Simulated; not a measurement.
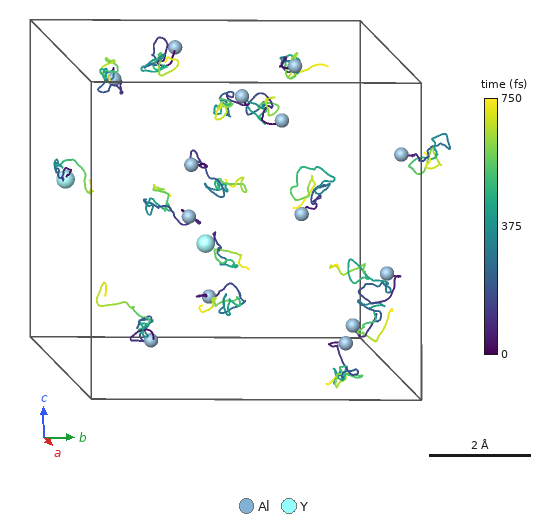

First-principles dynamics of an amorphous cell of composition YAl7 (16 atoms in the cell), 750 fs long. Lines trace each atom's path, coloured by time; spheres stand at the starting positions. Seen slightly off an axis in the simulation cell.

These are results of DFT PBE, scalar-relativistic, plane waves, PAW, not measurements. Run with plane-wave cutoff 420 eV; k-point mesh 1 × 1 × 1; Fermi-Dirac smearing 0.13 eV; volume 0.96 times that of the reference cell; set temperature 1510 K; time step 3 fs.

### Describe the motion.

In the second half of the run the atoms are, in the root-mean-square, this far from where they began (common drift taken out): Y 0.96 Å, Al 0.80 Å. Against the typical shortest distance between atoms in the first frame, about 2.5 Å these are large excursions, but over 750 fs one can't yet tell strong vibration from the start of diffusion. The mean temperature in the second half is 1486 K (standard deviation 356 K). The potential energy in the second half lies on average 77.1 meV per atom below the first frame. The mean pressure there is 12.1 GPa.

Limits of the set-up: the k-point mesh may be coarse for a cell with partly filled bands; the periodic images lie only 6.4 Å apart, so the values are limited by the cell's size.

The run took 3.2 min on 2 threads of Arm Neoverse V1, with other jobs on the host, peak memory 0.39 GiB.
